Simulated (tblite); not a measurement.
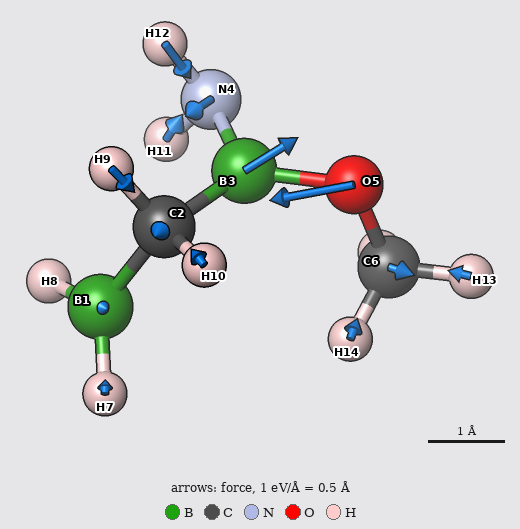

Starting geometry of C2H9B2NO with the computed forces as blue arrows. Style: ball-and-stick. Shown at a tilt.

Method: GFN2-xTB geometry optimisation, gas phase (tblite 0.8.0). 

What follows when this structure is relaxed?

Answer. It isn't relaxed: the largest force vector, on the O atom, is 2.50 eV/Å. The final displacements follow the starting forces only in part (cosine between the two patterns 0.33). An H atom moves most after the best rigid fit: 1.44 Å. Largest moves by element: H 1.44 Å, O 1.26 Å, N 0.41 Å, B 0.40 Å, C 0.28 Å. Near-neighbour distances that change, for instance: B–O 1.484 → 1.359 Å, B–N 1.515 → 1.399 Å, H–N 1.052 → 1.003 Å, C–H 1.126 → 1.088 Å. Among the angles between lasting bonds that change: B–N–H 107.1° → 124.1°, B–O–C 108.4° → 124.0°, B–N–H 108.6° → 121.8°. Among other motions, groups turn about C–O by about 105°, B–O by about 90°, B–C by about 30°. The energy falls by 1.692 eV in 118 geometry steps. Cost: 0.58 s on 1 thread of Arm Neoverse V1, on a shared host.
